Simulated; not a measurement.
## Electronic structure of C12H13NSi (SMILES [SiH3]N(c1ccccc1)c1ccccc1) in real space

```xyz
27

Si   -2.1064   -1.1989    1.1305
N    -0.7431   -0.4571    0.3352
C    -0.9122    0.6228   -0.5418
C    -2.1060    1.3471   -0.5480
C    -2.3014    2.3819   -1.4475
C    -1.3092    2.7300   -2.3497
C    -0.1171    2.0194   -2.3419
C     0.0838    0.9764   -1.4560
C     0.5746   -0.8580    0.6774
C     1.4516    0.0485    1.2683
C     2.7321   -0.3450    1.6153
C     3.1499   -1.6500    1.3901
C     2.2783   -2.5553    0.8062
C     0.9997   -2.1600    0.4423
H    -1.5989   -2.4256    1.7849
H    -3.1566   -1.5200    0.1310
H    -2.7130   -0.3136    2.1644
H    -2.8875    1.1159    0.1687
H    -3.2379    2.9278   -1.4300
H    -1.4607    3.5442   -3.0478
H     0.6699    2.2736   -3.0432
H     1.0150    0.4243   -1.4718
H     1.1181    1.0642    1.4475
H     3.4054    0.3693    2.0753
H     4.1510   -1.9578    1.6683
H     2.5965   -3.5748    0.6201
H     0.3225   -2.8596   -0.0341
```

Geometry: PBE0-D4/def2-TZVP.

These are results of RKS PBE0-D4/def2-TZVPP, not measurements.

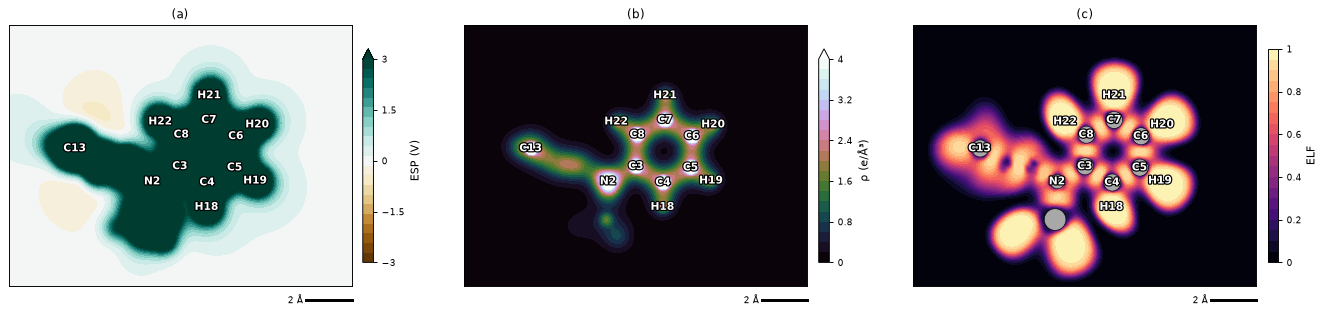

Figure 1. (a) molecular electrostatic potential; (b) electron density; (c) electron localisation function on the plane of atoms C4, C3 and C8. Grey discs cover the atomic cores in the ELF map.

> What does the map show?

Atoms in the plane: N, C and H. C–C (1.38 Å): ρ is about 2.2 e/Å³ halfway; the ELF peaks at about 0.95 between the atoms, as expected for localised, covalent bonding. C–N (1.40 Å): the density is about 2.1 e/Å³ at the midpoint; the ELF peaks at about 0.90 between the atoms (localised, covalent bonding). C–H (1.08 Å): ρ at the midpoint is about 2.1 e/Å³; the ELF climbs to about 1 towards the hydrogen, as it does in any bond to H: a covalent bond by its length. In this plane, outside the dense part of the molecule, the potential is most negative (−0.5 V) near C13.

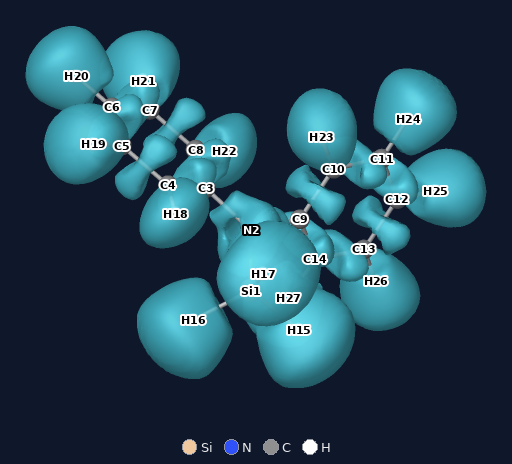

Figure 2. Isosurface of the ELF at 0.75 (cyan), seen at a tilt. Only the valence region is drawn (cores and ρ < 0.01 e/Å³ removed).

> Identify the bonds, lone pairs and shells in this picture.

The ELF exceeds this value in twelve regions between bonded C–C atoms (shared pairs), 13 regions around hydrogen nuclei and one region on N in which the atom's valence shell and bonds are merged.

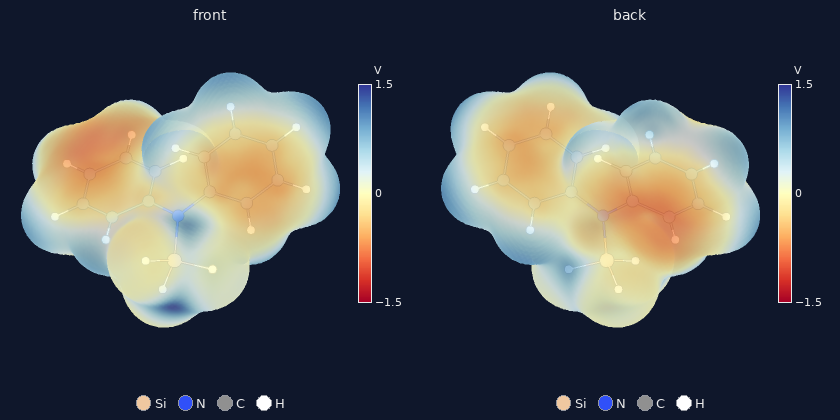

Figure 3. The electrostatic potential painted on the density surface at 0.002 e/bohr³, seen from the front and from behind; red is negative and blue positive.

> Where is the surface potential most negative and most positive?

The most negative region (about −0.8 V, or −18 kcal/mol for a unit charge) lies over the π face of C5, C6, C7 and C8, the most positive (about +1.1 V, or +25 kcal/mol for a unit charge) over Si1.

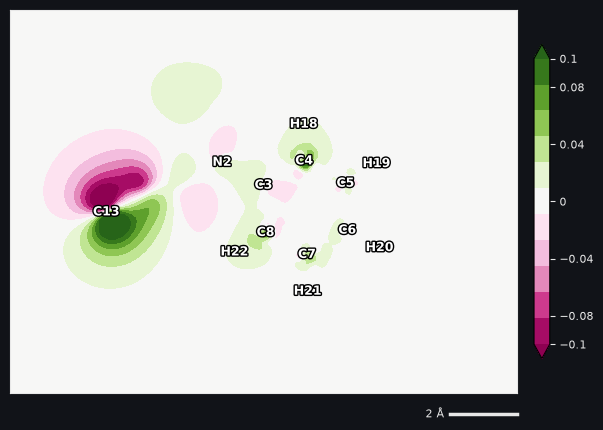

Figure 4. The HOMO−1 on the plane of atoms C6, C7 and C8 (values in Å⁻³ᐟ²; the overall sign is arbitrary).

> Where does this orbital lie, and at what energy?

It lies mainly on C7 (about 20 %), C4 (about 20 %), C8 (about 15 %) and C5 (about 15 %). Its energy is −7.25 eV.

The PBE0-D4/def2-TZVPP single point behind this (27 atoms in its input) took 2.4 s on one NVIDIA H100 GPU, with 11 threads of AMD EPYC 7R13. The command was `dft run in.yaml --threads 11 --pin off --events-out ev --progress --plain --max-ram 120832MiB --backend cuda --devices 0, --max-vram 75GiB`. The host was shared with other jobs. The program was a development build.
